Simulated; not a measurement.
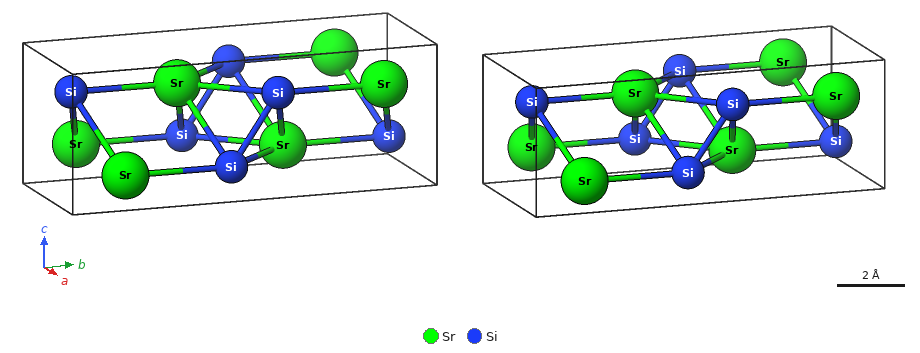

Two geometries of a crystal of SrSi (built on the CrB type), drawn at one scale. One is the start of a relaxation, the other its converged end. A ball-and-stick model of the conventional cell (2 times the calculation's cell), seen slightly off an axis. Lengths and directions refer to the drawn axes.

Level of theory: DFT PBEsol, scalar-relativistic, plane waves, PAW. (plane-wave cutoff 420 eV; k-point mesh 8 × 8 × 8; occupations gaussian; smearing width 0.05 eV; no spin polarisation; cell and atoms relaxed; force threshold 0.01 eV/Å; at most 60 steps)

Which of the two is the end point?

Answer. The right one is the relaxed one. The largest moves relative to the cell, 0.068 Å, are those of Sr atoms. By element the largest moves are Sr 0.068 Å, Si 0.002 Å. The volume changes by −6.1 %, with a 4.439 → 4.757 Å (+7.1 %), b 11.731 → 11.219 Å (−4.4 %), c 4.374 → 4.008 Å (−8.4 %). Near-neighbour distances that change, for instance: Si–Si 2.653 → 2.468 Å, Si–Sr 3.411 → 3.328 Å, Si–Sr 3.259 → 3.222 Å, Si–Sr 3.310 → 3.296 Å. The space group stays Cmcm (No. 63). After 5 accepted moves (7 points after the start) the energy has fallen by 0.366 eV per cell of the calculation. The largest force component goes from 0.44 to 0.0023 eV/Å. The pressure goes from −3.00 to 0.01 GPa. The line search rejected the trial step at point 3 of the run. The SCF was repeated once at an unchanged geometry on a basis and grid sized afresh for the cell, which shifted the energy by 0.3 meV per cell of the calculation at most. Cost: 22 s on 4 threads of Arm Neoverse V2, with other jobs on the host, peak memory 0.54 GiB.
